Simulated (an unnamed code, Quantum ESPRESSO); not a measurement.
# Zn(0001), 4 layers: capacitance across a vacuum gap, part 4 of 6

Aim: potential against charge for Zn(0001), 4 layers facing a metal electrode, and the capacitance that follows.

Quantum ESPRESSO 7.5; plane-wave DFT, PBEsol, GBRV ultrasoft pseudopotentials; geometry by the unnamed code with PAW datasets.

So far. Step 8 (SCF with pw.x: charge 0.0368 e): The electrode's potential over the Fermi level goes from 5.889 to 7.868 eV, the far face's from 3.988 to 4.015 eV. Step 8 (SCF with pw.x: charge 0.0368 e): Gauss's law asks for a slope of 180.95 q/A = 1.087 eV/Å in the gap; the run gives 1.087.

### Step 10. SCF with pw.x: constant Fermi level -5.5 eV

GC-SCF turns the question round: the Fermi level is set (gcscf_mu, against the electrode) and the charge is found.

The input, mu0.in:

```
&control
  prefix = 'mu0'
  outdir = './out'
  pseudo_dir = './pseudo'
  calculation = 'scf'
  tprnfor = .true.
/
&system
  ibrav = 0
  nat = 4
  ntyp = 1
  ecutwfc = 40
  ecutrho = 200
  occupations = 'smearing'
  smearing = 'mv'
  degauss = 0.02
  assume_isolated = 'esm'
  esm_bc = 'bc3'
  lgcscf = .true.
  gcscf_mu = -5.5
  gcscf_conv_thr = 0.001
/
&electrons
  conv_thr = 1e-09
  mixing_beta = 0.2
  electron_maxstep = 160
  mixing_mode = 'TF'
  diagonalization = 'rmm-davidson'
  diago_rmm_conv = .false.
  diago_full_acc = .true.
/
ATOMIC_SPECIES
  Zn  65.3800  zn_pbesol_v1.uspp.F.UPF
CELL_PARAMETERS angstrom
  2.66000000001928 0.00000000000000 0.00000000000000
  1.33000000000964 2.30362757408330 0.00000000000000
  0.00000000000000 0.00000000000000 22.40544000000000
ATOMIC_POSITIONS crystal
  Zn  0.666666666667 0.666666666667 -0.054085422213
  Zn  0.000000000000 0.000000000000 0.056087821487
  Zn  0.666666666667 0.666666666667 0.166305274629
  Zn  -0.000000000000 0.000000000000 0.277245511906
K_POINTS automatic
  12 12 1 0 0 0
```

Launch:

```bash
OMP_NUM_THREADS=1 mpirun -n 4 pw.x -nk 4 -in mu0.in > mu0.out
```

Output:

```text
[banner, memory and clock lines left out]
Program PWSCF v.7.5 starts
[citation notice left out]

[...]
Message from routine iosys:
[...]
Message from routine setup:
[...]
bravais-lattice index     =            0
     lattice parameter (alat)  =       5.0267  a.u.
     unit-cell volume          =     926.4969 (a.u.)^3
     number of atoms/cell      =            4
     number of atomic types    =            1
     number of electrons       =        80.00
     number of Kohn-Sham states=           48
     kinetic-energy cutoff     =      40.0000  Ry
     charge density cutoff     =     200.0000  Ry
     scf convergence threshold =      1.0E-09
     mixing beta               =       0.2000
     number of iterations used =            8  TF        mixing
     Exchange-correlation= SLA  PW   PSX  PSC
                           (   1   4  10   8   0   0   0)

     Effective Screening Medium Method
     Boundary Conditions: Vacuum-Slab-Metal
     total charge in unit cell        =   0.0000
     grid points for fit at edges     =        4

     >>>>> Grand-Canonical SCF is activated <<<<<
     Initial Total Charge  =     0.000000 e
     Target Fermi Energy   =    -5.500000 eV
     Thr. of Fermi Energy  =     0.001000 eV
     Wave-shift of Kerker  =     0.400000 bohr^-1
     Wave-shift of Hartree =     1.500000 bohr^-1
     Mixing Rate of Fermi  =     0.050000

[...]
PseudoPot. # 1 for Zn read from file:
     ./pseudo/zn_pbesol_v1.uspp.F.UPF
     Pseudo is Ultrasoft, Zval = 20.0
     Generated by new atomic code, or converted to UPF format
     Using radial grid of  943 points,  6 beta functions with:
                l(1) =   0
                l(2) =   0
                l(3) =   1
                l(4) =   1
                l(5) =   2
                l(6) =   2
     Q(r) pseudized with  8 coefficients,  rinner =    1.100   1.100   1.100
                                                       1.100   1.100

     atomic species   valence    mass     pseudopotential
     Zn               20.00    65.38000     Zn( 1.00)

      6 Sym. Ops. (no inversion) found

[...]
number of k points=    19  Marzari-Vanderbilt smearing, width (Ry)=  0.0200
[...]
Dense  grid:    44267 G-vectors     FFT dimensions: (  24,  24, 192)

     Smooth grid:    31629 G-vectors     FFT dimensions: (  24,  24, 180)

     Initial potential from superposition of free atoms

     starting charge      79.9995, renormalised to      80.0000

     negative rho (up, down):  5.368E-04 0.000E+00
     Starting wfcs are   52 randomized atomic wfcs

     Self-consistent Calculation

     iteration #  1     ecut=    40.00 Ry     beta= 0.20
     Davidson diagonalization with overlap
     ethr =  1.00E-05,  avg # of iterations = 56.0

     negative rho (up, down):  5.132E-04 0.000E+00

     total energy              =   -1844.94684740 Ry
     estimated scf accuracy    <       0.07625931 Ry

     total charge of GC-SCF    =       0.00112856 e
     the Fermi energy          =      -4.15099329 eV
                        (error :       1.34900671 eV)

     iteration #  2     ecut=    40.00 Ry     beta= 0.20
[...]
negative rho (up, down):  4.978E-04 0.000E+00

[...]
total energy              =   -1844.92975497 Ry
     estimated scf accuracy    <       0.03129616 Ry

     total charge of GC-SCF    =       0.00319019 e
     the Fermi energy          =      -4.44279620 eV
                        (error :       1.05720380 eV)

     iteration #  3     ecut=    40.00 Ry     beta= 0.20
     RMM-DIIS diagonalization
[...]
negative rho (up, down):  4.729E-04 0.000E+00

[...]
total energy              =   -1844.93642384 Ry
     estimated scf accuracy    <       0.00846974 Ry

     total charge of GC-SCF    =       0.00476893 e
     the Fermi energy          =      -4.83771061 eV
                        (error :       0.66228939 eV)

     iteration #  4     ecut=    40.00 Ry     beta= 0.20
     RMM-DIIS diagonalization
[...]
negative rho (up, down):  5.133E-04 0.000E+00

[...]
total energy              =   -1844.93132797 Ry
     estimated scf accuracy    <       0.01427661 Ry

     total charge of GC-SCF    =       0.00766557 e
     the Fermi energy          =      -4.82314795 eV
                        (error :       0.67685205 eV)

     iteration #  5     ecut=    40.00 Ry     beta= 0.20
[...]
negative rho (up, down):  4.412E-04 0.000E+00

[...]
total energy              =   -1844.93578147 Ry
     estimated scf accuracy    <       0.00018874 Ry

     total charge of GC-SCF    =       0.00837666 e
     the Fermi energy          =      -5.26607290 eV
                        (error :       0.23392710 eV)

     iteration #  6     ecut=    40.00 Ry     beta= 0.20
     RMM-DIIS diagonalization
     c_bands:  1 eigenvalues not converged
     c_bands:  1 eigenvalues not converged
     c_bands:  1 eigenvalues not converged
     c_bands:  1 eigenvalues not converged
[...]
negative rho (up, down):  3.903E-04 0.000E+00

[...]
total energy              =   -1844.93703982 Ry
     estimated scf accuracy    <       0.00072729 Ry

     total charge of GC-SCF    =       0.00892042 e
     the Fermi energy          =      -5.32410408 eV
                        (error :       0.17589592 eV)

[...]
iteration # 31     ecut=    40.00 Ry     beta= 0.20
     RMM-DIIS diagonalization
     c_bands:  2 eigenvalues not converged
[...]
negative rho (up, down):  4.369E-04 0.000E+00

[...]
total energy              =   -1844.93285968 Ry
     estimated scf accuracy    <          4.1E-10 Ry

     total charge of GC-SCF    =       0.01467838 e
     the Fermi energy          =      -5.49821525 eV
                        (error :       0.00178475 eV)

     iteration # 32     ecut=    40.00 Ry     beta= 0.20
     RMM-DIIS diagonalization
     c_bands:  1 eigenvalues not converged
     c_bands:  1 eigenvalues not converged
     c_bands:  1 eigenvalues not converged
     c_bands:  2 eigenvalues not converged
     c_bands:  2 eigenvalues not converged
[...]
negative rho (up, down):  4.379E-04 0.000E+00

[...]
total energy              =   -1844.93283991 Ry
     estimated scf accuracy    <          5.9E-10 Ry

     total charge of GC-SCF    =       0.01468165 e
     the Fermi energy          =      -5.49841312 eV
                        (error :       0.00158688 eV)

     iteration # 33     ecut=    40.00 Ry     beta= 0.20
     RMM-DIIS diagonalization
     c_bands:  1 eigenvalues not converged
     c_bands:  1 eigenvalues not converged
     c_bands:  1 eigenvalues not converged
     c_bands:  2 eigenvalues not converged
     c_bands:  1 eigenvalues not converged
[...]
negative rho (up, down):  4.470E-04 0.000E+00

[...]
total energy              =   -1844.93264930 Ry
     estimated scf accuracy    <          2.0E-10 Ry

     total charge of GC-SCF    =       0.01471566 e
     the Fermi energy          =      -5.49851520 eV
                        (error :       0.00148480 eV)

     iteration # 34     ecut=    40.00 Ry     beta= 0.20
     RMM-DIIS diagonalization
     c_bands:  3 eigenvalues not converged
     c_bands:  3 eigenvalues not converged
     c_bands:  3 eigenvalues not converged
     c_bands:  4 eigenvalues not converged
     c_bands:  4 eigenvalues not converged
[...]
negative rho (up, down):  4.563E-04 0.000E+00

[...]
End of self-consistent calculation

          k = 0.0000 0.0000 0.0000 (  3913 PWs)   bands (ev):

  -131.9591-131.9465-131.7570-131.7334 -86.2711 -86.2572 -86.2544 -86.2544
   -86.2418 -86.2418 -86.0780 -86.0546 -86.0498 -86.0498 -86.0263 -86.0263
   -15.8338 -14.9725 -14.2856 -14.2228 -13.5169 -13.3424 -13.3424 -13.3149
   -13.3149 -13.2825 -13.1259 -13.1259 -13.1025 -13.1025 -12.9007 -12.9007
   -12.7988 -12.7988 -12.6355 -12.6355 -12.6139 -12.6139 -12.3904 -10.3216
    -8.1379  -5.0729  -2.5264  -1.6496  -1.3000   0.4411   0.6257   3.3931

          k = 0.0000 0.0962 0.0000 (  3913 PWs)   bands (ev):

  -131.9589-131.9464-131.7568-131.7332 -86.2708 -86.2572 -86.2562 -86.2549
   -86.2437 -86.2423 -86.0778 -86.0544 -86.0517 -86.0503 -86.0283 -86.0268
   -15.6297 -14.7837 -14.1547 -14.1230 -13.4991 -13.3679 -13.3422 -13.2993
   -13.2950 -13.2686 -13.1517 -13.1287 -13.0810 -13.0574 -12.9622 -12.9125
   -12.8899 -12.8039 -12.6914 -12.6563 -12.6409 -12.6195 -12.1671 -10.1718
    -7.8666  -4.8711  -2.3362  -1.4546  -1.1032   0.6402   0.8179   3.5874

[...]
the Fermi energy is    -5.4996 ev

!    total energy              =   -1844.93259275 Ry
     estimated scf accuracy    <          5.4E-11 Ry

!    total charge of GC-SCF    =       0.01473700 e
     smearing contrib. (-TS)   =      -0.00126169 Ry
     internal energy E=F+TS    =   -1844.93133106 Ry

     The total energy is F=E-TS. E is the sum of the following terms:
     one-electron contribution = -100084.43952055 Ry
     hartree contribution      =   50014.84480192 Ry
     xc contribution           =    -166.75200328 Ry
     ewald contribution        =   48391.42134817 Ry
     pot.stat. contrib. (-muN) =      -0.00595732 Ry

     convergence has been achieved in  34 iterations

     Forces acting on atoms (cartesian axes, Ry/au):

     atom    1 type  1   force =     0.00000000    0.00000000    0.00501092
     atom    2 type  1   force =     0.00000000    0.00000000    0.00072572
     atom    3 type  1   force =     0.00000000    0.00000000   -0.00037563
     atom    4 type  1   force =     0.00000000    0.00000000   -0.00540200

     Total force =     0.007413     Total SCF correction =     0.000232

[...]
```

Numbers from this step:

| Property | Result |
| --- | --- |
| Fermi energy | -5.500 eV |
| charge found by GC-SCF | 0.01474 e |
| vacuum line at the lower end of the cell, over the Fermi level | 3.983 eV |
| slope of the potential above | 0.4359 eV/Å |
| vacuum line at the upper end of the cell, over the Fermi level | 5.499 eV |

The potential energy, planar mean oscillates, so the rows of the table below give means over windows of 2 Å about each position, cut where the curve ends. Its maxima inside the range that stand out by 2 % of the span (Å: eV): 0.0: 0.627, 2.5: 0.569, 5.0: 0.684. Its minima: -1.2: -15.2, 1.3: -15.5, 3.7: -15.5, 6.2: -15.2.

Electrostatic potential energy of an electron; zero at the Fermi level. The potential energy, planar mean by z; means over each step:

```tsv
z (Å)	potential energy, planar mean (eV)
-10	3.98
-8	3.98
-6	3.98
-4	3.90
-2	-4.53
0	-4.73
2	-6.21
4	-8.00
6	-7.98
8	3.08
10	4.97
```

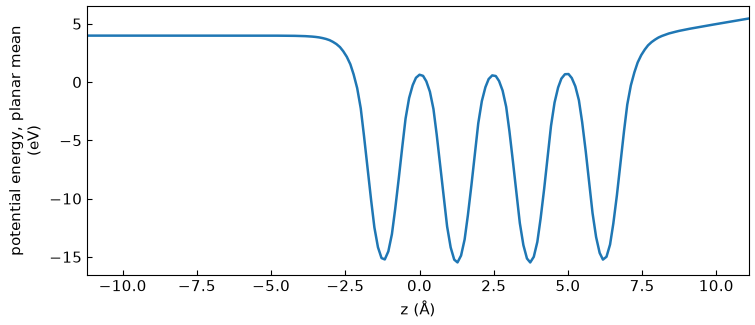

Potential energy, planar mean against z.

Gauss's law asks for a slope of 180.95 q/A = 0.435 eV/Å in the gap; the run gives 0.436.

### Step 11. SCF with pw.x: constant Fermi level -5.0 eV

mu1.in, as its differences from the input of step 10:

```diff
@@ -1,3 +1,3 @@
 &control
-  prefix = 'mu0'
+  prefix = 'mu1'
   outdir = './out'
@@ -19,3 +19,3 @@
   lgcscf = .true.
-  gcscf_mu = -5.5
+  gcscf_mu = -5.0
   gcscf_conv_thr = 0.001
```

Launch:

```bash
OMP_NUM_THREADS=1 mpirun -n 4 pw.x -nk 4 -in mu1.in > mu1.out
```

Output:

```text
[banner, memory and clock lines left out]
Program PWSCF v.7.5 starts
[...]
Message from routine iosys:
[...]
Message from routine setup:
[...]
number of electrons       =        80.00
     number of Kohn-Sham states=           48
     kinetic-energy cutoff     =      40.0000  Ry
     charge density cutoff     =     200.0000  Ry
[...]
number of k points=    19  Marzari-Vanderbilt smearing, width (Ry)=  0.0200
[...]
Dense  grid:    44267 G-vectors     FFT dimensions: (  24,  24, 192)
[...]
negative rho (up, down):  5.368E-04 0.000E+00
     Starting wfcs are   52 randomized atomic wfcs
[...]
negative rho (up, down):  5.133E-04 0.000E+00
[...]
estimated scf accuracy    <       0.07594678 Ry
[...]
the Fermi energy          =      -4.12599329 eV
[...]
negative rho (up, down):  4.982E-04 0.000E+00
[...]
estimated scf accuracy    <       0.03072213 Ry
[...]
the Fermi energy          =      -4.34457969 eV
[...]
negative rho (up, down):  4.812E-04 0.000E+00
[...]
estimated scf accuracy    <       0.00823645 Ry
[...]
the Fermi energy          =      -4.61519125 eV
[...]
negative rho (up, down):  5.143E-04 0.000E+00
[...]
estimated scf accuracy    <       0.01164386 Ry
[...]
the Fermi energy          =      -4.57453323 eV
[...]
negative rho (up, down):  4.475E-04 0.000E+00
[...]
estimated scf accuracy    <       0.00038427 Ry
[...]
the Fermi energy          =      -4.83612602 eV
[...]
negative rho (up, down):  3.874E-04 0.000E+00
[...]
estimated scf accuracy    <       0.00170615 Ry
[...]
the Fermi energy          =      -4.90459256 eV
[...]
negative rho (up, down):  3.437E-04 0.000E+00
[...]
estimated scf accuracy    <       0.00007394 Ry
[...]
the Fermi energy          =      -4.88649613 eV
[...]
negative rho (up, down):  3.201E-04 0.000E+00
[...]
estimated scf accuracy    <       0.00000659 Ry
[...]
the Fermi energy          =      -4.89529723 eV
[...]
negative rho (up, down):  2.925E-04 0.000E+00
[...]
estimated scf accuracy    <       0.00008994 Ry
[...]
the Fermi energy          =      -4.91590334 eV
[...]
negative rho (up, down):  2.604E-04 0.000E+00
[...]
estimated scf accuracy    <       0.00004261 Ry
[...]
the Fermi energy          =      -4.92923541 eV
[...]
negative rho (up, down):  2.327E-04 0.000E+00
[...]
estimated scf accuracy    <       0.00001480 Ry
[...]
the Fermi energy          =      -4.94409880 eV
[...]
negative rho (up, down):  2.264E-04 0.000E+00
[...]
estimated scf accuracy    <       0.00003464 Ry
[...]
the Fermi energy          =      -4.95051135 eV
[...]
negative rho (up, down):  2.085E-04 0.000E+00
[...]
estimated scf accuracy    <       0.00000155 Ry
[...]
the Fermi energy          =      -4.95611535 eV
[...]
negative rho (up, down):  1.986E-04 0.000E+00
[...]
estimated scf accuracy    <       0.00001421 Ry
[...]
the Fermi energy          =      -4.96371082 eV
[...]
negative rho (up, down):  1.910E-04 0.000E+00
[...]
estimated scf accuracy    <       0.00000015 Ry
[...]
the Fermi energy          =      -4.96586661 eV
[...]
negative rho (up, down):  1.892E-04 0.000E+00
[...]
estimated scf accuracy    <       0.00000014 Ry
[...]
the Fermi energy          =      -4.97216090 eV
[...]
negative rho (up, down):  1.911E-04 0.000E+00
[...]
estimated scf accuracy    <       0.00000008 Ry
[...]
the Fermi energy          =      -4.97608045 eV
[...]
negative rho (up, down):  2.024E-04 0.000E+00
[...]
estimated scf accuracy    <       0.00000007 Ry
[...]
the Fermi energy          =      -4.97975655 eV
[...]
negative rho (up, down):  2.181E-04 0.000E+00
[...]
estimated scf accuracy    <       0.00000006 Ry
[...]
the Fermi energy          =      -4.98564924 eV
[...]
negative rho (up, down):  2.587E-04 0.000E+00
[...]
estimated scf accuracy    <       0.00000003 Ry
[...]
the Fermi energy          =      -4.98857165 eV
[...]
negative rho (up, down):  2.774E-04 0.000E+00
[...]
estimated scf accuracy    <       0.00000002 Ry
[...]
the Fermi energy          =      -4.99495214 eV
[...]
negative rho (up, down):  3.347E-04 0.000E+00
[...]
estimated scf accuracy    <       0.00000001 Ry
[...]
the Fermi energy          =      -4.99673924 eV
[...]
negative rho (up, down):  3.464E-04 0.000E+00
[...]
estimated scf accuracy    <       0.00000001 Ry
[...]
the Fermi energy          =      -5.00046173 eV
[...]
negative rho (up, down):  3.699E-04 0.000E+00
[...]
estimated scf accuracy    <       0.00000001 Ry
[...]
the Fermi energy          =      -5.00101922 eV
[...]
negative rho (up, down):  3.760E-04 0.000E+00
[...]
estimated scf accuracy    <       0.00000004 Ry
[...]
the Fermi energy          =      -5.00161521 eV
[...]
negative rho (up, down):  3.837E-04 0.000E+00
[...]
estimated scf accuracy    <          3.7E-09 Ry
[...]
the Fermi energy          =      -5.00174852 eV
[...]
negative rho (up, down):  4.096E-04 0.000E+00
[...]
estimated scf accuracy    <          2.9E-09 Ry
[...]
the Fermi energy          =      -5.00141850 eV
[...]
negative rho (up, down):  4.256E-04 0.000E+00
[...]
estimated scf accuracy    <          3.0E-09 Ry
[...]
the Fermi energy          =      -5.00051999 eV
[...]
negative rho (up, down):  4.432E-04 0.000E+00
[...]
estimated scf accuracy    <          8.4E-09 Ry
[...]
the Fermi energy          =      -4.99987482 eV
[...]
negative rho (up, down):  4.519E-04 0.000E+00
[...]
the Fermi energy is    -5.0002 ev
!    total energy              =   -1844.93225482 Ry
     estimated scf accuracy    <          4.1E-10 Ry
!    total charge of GC-SCF    =       0.00998665 e
     smearing contrib. (-TS)   =      -0.00128744 Ry
     internal energy E=F+TS    =   -1844.93096737 Ry
[...]
one-electron contribution = -100087.38672743 Ry
     hartree contribution      =   50017.79206084 Ry
     xc contribution           =    -166.75397894 Ry
     ewald contribution        =   48391.42134817 Ry
[...]
convergence has been achieved in  30 iterations
[...]
Total force =     0.007629     Total SCF correction =     0.000625
[...]
```

Numbers from this step:

| Quantity | Value |
| --- | --- |
| Fermi energy | -5.000 eV |
| charge found by GC-SCF | 0.009987 e |
| vacuum line at the lower end of the cell, over the Fermi level | 3.985 eV |
| slope of the potential above | 0.2958 eV/Å |
| vacuum line at the upper end of the cell, over the Fermi level | 5.000 eV |

Gauss's law asks for a slope of 180.95 q/A = 0.295 eV/Å in the gap; the run gives 0.296.

(Part 4 of 6 ends here.)

[Logs are printed without paths, hosts, clocks, repeated set-up lines and the standing remarks that a program may print on its own settings, such as how far it seeks lower states.]

[Hosts, paths, dates, database ids (printed as entryN), source tags and the programs' standing remarks are cut or masked in the printed files.]

[Maps of the electrostatic potential energy from the unnamed code leave out the sawtooth potential of an applied field or a dipole correction, so their vacuum need not be flat; planar profiles and work functions include it.]
